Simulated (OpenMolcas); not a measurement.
# N2H (dinitrogen monohydride), step by step

We compute a series of 9 runs (ROHF/ANO-R0, CASSCF(11,9)/ANO-R2, DMRG(11,9)/ANO-R2) of N2H (dinitrogen monohydride). The setting varied is the bond dimension. 

The results are computed with OpenMolcas 26.06.

## (1) The system as given

The species is N2H (3 atoms), meant as a doublet with charge 0. SMILES: `[N]=N`. Geometry: relaxed at GFN2-xTB.

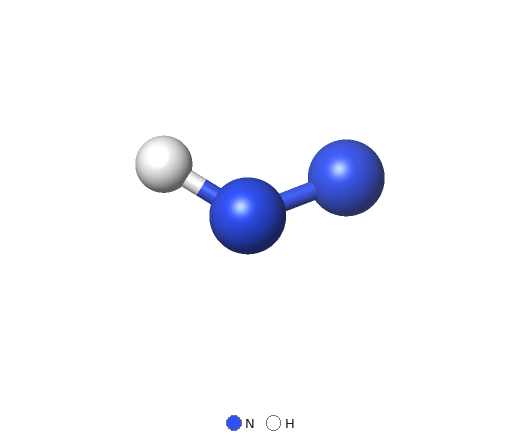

The structure, seen from a chosen angle (nitrogen blue, hydrogen white).

## (2) The energy at ROHF/ANO-R0 (sfX2C) (run 1)

mol.xyz reads:

```xyz
3

N      0.715210    -0.640440     0.325220
N     -0.243160    -0.185380    -0.152740
H     -0.472040     0.825820    -0.172480
```

step1.input reads:

```
* HN2 Hartree-Fock

&GATEWAY
 Coord = mol.xyz
 Basis = ANO-R0
 Group = NoSym

&SEWARD

&SCF
 UHF
 Spin = 2
 PrOrbitals = 0

&RASSCF
 FileOrb = $Project.UnaOrb
 Spin = 2
 Nactel = 1 0 0
 Inactive = 7
 Ras2 = 1
 OutOrbitals = Canonical
 OrbListing = Nothing
```

Run with:

```
$ export MOLCAS_MEM=1860
$ pymolcas step1.input > step1.log
```

Output:

```text
--- Start Module: gateway ---
[...]
--- Stop Module: gateway /rc=_RC_ALL_IS_WELL_ ---
[...]
      Basis functions           11
[...]
--- Start Module: scf ---
[...]
       Convergence after  17 Iterations
[...]
::    Total SCF energy                               -109.2404594502
[...]
      Total spin, S                                     0.5659554743
[...]
--- Stop Module: scf /rc=_RC_ALL_IS_WELL_ ---
--- Start Module: rasscf ---
[...]
      Number of active orbitals                  1
[...]
      Spin quantum number                      0.5
[...]
      Active orbitals                            1
[...]
      Number of CSFs                             1
[...]
      Number of root(s) required                 1
[...]
      Convergence after 12 iterations
[...]
      printout of CI-coefficients larger than  0.05 for root  1
      energy=    -109.235762
      conf/sym  1     Coeff  Weight
             1  u   1.00000 1.00000
      Natural orbitals and occupation numbers for root  1
      sym 1:   1.000000
      ************************************************************************************************************************
      *                                                    Final results                                                     *
[...]
::    RASSCF root number  1 Total energy:   -109.23576223
[...]
      Total electronic charge=   15.000000
      Total            charge=   -0.000000
[...]
      Dipole Moment (debye):
      Origin of the operator (angstrom)=    0.2114   -0.3699    0.0773
                   X= -3.5058E-01               Y=  1.7122E+00               Z= -1.3150E-02           Total=  1.7478E+00
      Quadrupole Moment (debye*angstrom):
[...]
--- Stop Module: rasscf /rc=_RC_ALL_IS_WELL_ ---
[...]
```

It took 3.3 s on 1 thread of Intel Xeon Platinum 8488C (Sapphire Rapids), shared host; peak memory 0.37 GiB.

## (3) The energy at CASSCF(11,9)/ANO-R2 (sfX2C, RICD fitting) (run 2)

mol.xyz is that of step 2.

step2.inp reads:

```
&GATEWAY
  Coord = mol.xyz
  Basis = ANO-R0
  Group = NoSym

&SEWARD

&RASSCF
  FileOrb = $CurrDir/step1.RasOrb
  Spin = 2
  Nactel = 11 0 0
  Inactive = 2
  Ras2 = 9
  OrbListing = Nothing
>>> COPY $Project.RunFile RUNFIL1
>>> COPY $Project.RasOrb INPORB

&GATEWAY
  Coord = mol.xyz
  Basis = ANO-R2
  Group = NoSym
  RICD

&SEWARD
>>> COPY $Project.RunFile RUNFIL2

&EXPBAS

&RASSCF
  FileOrb = $Project.ExpOrb
  Spin = 2
  Nactel = 11 0 0
  Inactive = 2
  Ras2 = 9
  OrbListing = Nothing
  OrbAppear = Compact
```

Run with:

```
$ export MOLCAS_MEM=1860
$ pymolcas step2.inp > step2.log
```

Output:

```text
--- Start Module: gateway ---
[...]
--- Stop Module: gateway /rc=_RC_ALL_IS_WELL_ ---
[...]
      Basis functions           11
[...]
      Number of active orbitals                  9
[...]
      Spin quantum number                      0.5
[...]
      Active orbitals                            9
[...]
      Number of CSFs                          6048
[...]
      Number of root(s) required                 1
[...]
      Convergence after  5 iterations
[...]
      printout of CI-coefficients larger than  0.05 for root  1
      energy=    -109.382044
      conf/sym  111111111     Coeff  Weight
             1  22222u000  -0.95508 0.91217
            41  22u22d0u0   0.05309 0.00282
            86  22220u200  -0.14804 0.02192
           125  22u2d2u00  -0.07899 0.00624
           409  22u2u2d00  -0.06908 0.00477
      Natural orbitals and occupation numbers for root  1
      sym 1:   1.992674   1.981650   1.959644   1.975388   1.917769   1.019018   0.091386   0.039803   0.022669
      ************************************************************************************************************************
      *                                                    Final results                                                     *
[...]
::    RASSCF root number  1 Total energy:   -109.38204353
[...]
      Basis functions           80
[...]
--- Start Module: expbas ---
[...]
--- Stop Module: expbas /rc=_RC_ALL_IS_WELL_ ---
--- Start Module: rasscf ---
[...]
      Convergence after 15 iterations
[...]
      Natural orbitals and occupation numbers for root  1
      sym 1:   1.994724   1.987548   1.968783   1.977224   1.930311   1.014978   0.075932   0.028226   0.022274
      ************************************************************************************************************************
      *                                                    Final results                                                     *
[...]
::    RASSCF root number  1 Total energy:   -109.65064243
[...]
      Total electronic charge=   15.000000
      Total            charge=   -0.000000
[...]
      Dipole Moment (debye):
      Origin of the operator (angstrom)=    0.2114   -0.3699    0.0773
                   X= -8.5943E-01               Y=  1.7141E+00               Z= -2.9200E-01           Total=  1.9396E+00
      Quadrupole Moment (debye*angstrom):
[...]
--- Stop Module: rasscf /rc=_RC_ALL_IS_WELL_ ---
[...]
```

It took 8.4 s on 1 thread of Intel Xeon Platinum 8488C (Sapphire Rapids), shared host; peak memory 0.38 GiB.

Runs 3 to 8 aren't shown in full; the table further down has their settings and results.

## (4) A single-point energy at DMRG(11,9)/ANO-R2 (sfX2C, RICD fitting, bond dimension 128) (run 9)

mol.xyz is that of step 3.

step9.inp reads:

```
* HN2 DMRG-SCF

&GATEWAY
 Coord
 mol.xyz
 Basis
 ANO-R2
 Group
 NoSym
 RICD

&SEWARD

&RASSCF
 FileOrb
 $CurrDir/step2.RasOrb
 Spin
 2
 Nactel
 11 0 0
 Inactive
 2
 Ras2
 9
 OrbListing
 Nothing
 OrbAppear
 Compact
 DMRG
 RGInput
 nsweeps = 6
 max_bond_dimension = 128
 EndRG
```

Run with:

```
$ export MOLCAS_MEM=1860
$ pymolcas step9.inp > step9.log
```

Output:

```text
--- Start Module: gateway ---
[...]
--- Stop Module: gateway /rc=_RC_ALL_IS_WELL_ ---
--- Start Module: seward ---
[...]
      Basis functions           80
--- Stop Module: seward /rc=_RC_ALL_IS_WELL_ ---
[...]
--- Start Module: rasscf ---
[...]
      Number of active orbitals                  9
[...]
      Spin quantum number                      0.5
[...]
      Active orbitals                            9
[...]
      Jacobi-Davidson threshold                   0.100E-10
[...]
      Number of root(s) required                 1
[...]
      Convergence after  4 iterations
[...]
      Natural orbitals and occupation numbers for root  1
      sym 1:   1.994726   1.987550   1.968785   1.977226   1.930312   1.014979   0.075930   0.028222   0.022270
      ************************************************************************************************************************
      *                                                    Final results                                                     *
[...]
::    RASSCF root number  1 Total energy:   -109.65063947
[...]
      Total electronic charge=   15.000000
      Total            charge=   -0.000000
[...]
      Dipole Moment (debye):
      Origin of the operator (angstrom)=    0.2114   -0.3699    0.0773
                   X= -8.5944E-01               Y=  1.7141E+00               Z= -2.9200E-01           Total=  1.9396E+00
      Quadrupole Moment (debye*angstrom):
[...]
--- Stop Module: rasscf /rc=_RC_ALL_IS_WELL_ ---
[...]
```

Wall time 49 s (1 thread of Intel Xeon Platinum 8488C (Sapphire Rapids), shared host); peak memory 0.085 GiB.

## (5) All runs side by side

```csv
run,level,bond dimension,integral approximation,energy (Eh),dipole moment (D) of the reference,wall time
1,ROHF/ANO-R0 (sfX2C),–,none,-109.235762,1.75,3.3 s
2,"CASSCF(11,9)/ANO-R2 (sfX2C, RICD fitting)",–,RICD,-109.650642,1.94,8.4 s
3,"DMRG(11,9)/ANO-R2 (sfX2C, RICD fitting, bond dimension 2)",2,RICD,-109.536276,1.94,57 s
4,"DMRG(11,9)/ANO-R2 (sfX2C, RICD fitting, bond dimension 4)",4,RICD,-109.587535,2.28,56 s
5,"DMRG(11,9)/ANO-R2 (sfX2C, RICD fitting, bond dimension 8)",8,RICD,-109.616126,2.00,45 s
6,"DMRG(11,9)/ANO-R2 (sfX2C, RICD fitting, bond dimension 16)",16,RICD,-109.639377,2.00,46 s
7,"DMRG(11,9)/ANO-R2 (sfX2C, RICD fitting, bond dimension 32)",32,RICD,-109.647680,1.95,2.4 min
8,"DMRG(11,9)/ANO-R2 (sfX2C, RICD fitting, bond dimension 64)",64,RICD,-109.650281,1.94,65 s
9,"DMRG(11,9)/ANO-R2 (sfX2C, RICD fitting, bond dimension 128)",128,RICD,-109.650639,1.94,49 s
```

Convergence of the total energy of doublet N2H with the bond dimension, against the last point:

```csv
bond dimension,from the last (mEh),wall time
2,+114.363,57 s
4,+63.105,56 s
8,+34.514,45 s
16,+11.263,46 s
32,+2.959,2.4 min
64,+0.358,65 s
128,+0.000,49 s
```

Convergence of the dipole moment (CASSCF density) of doublet N2H with the bond dimension, against the last point:

```csv
bond dimension,from the last (D),wall time
2,+0.0016,57 s
4,+0.3360,56 s
8,+0.0614,45 s
16,+0.0571,46 s
32,+0.0142,2.4 min
64,+0.0020,65 s
128,+0.0000,49 s
```

## (6) Outcome

| quantity | value |
| --- | --- |
| run 9, DMRG(11,9)/ANO-R2: total energy | -109.65064 Eh |
| run 9, DMRG(11,9)/ANO-R2: dipole moment (CASSCF density) | 1.94 D |

In words: For the total energy of doublet N2H to stay within 10 mEh of the last point, 32 is the first point of the series from which all later ones do (2.4 min against 49 s). For the total energy of doublet N2H to stay within 2 mEh of the last point, 64 is the first point of the series from which all later ones do (65 s against 49 s). For the dipole moment (CASSCF density) of doublet N2H to stay within 0.1 D of the last point, 8 is the first point of the series from which all later ones do (45 s against 49 s). For the dipole moment (CASSCF density) of doublet N2H to stay within 0.02 D of the last point, 32 is the first point of the series from which all later ones do (2.4 min against 49 s). In run 1 the basis is minimal, so the values are rough. All runs together took 7.9 min, the longest 2.4 min.
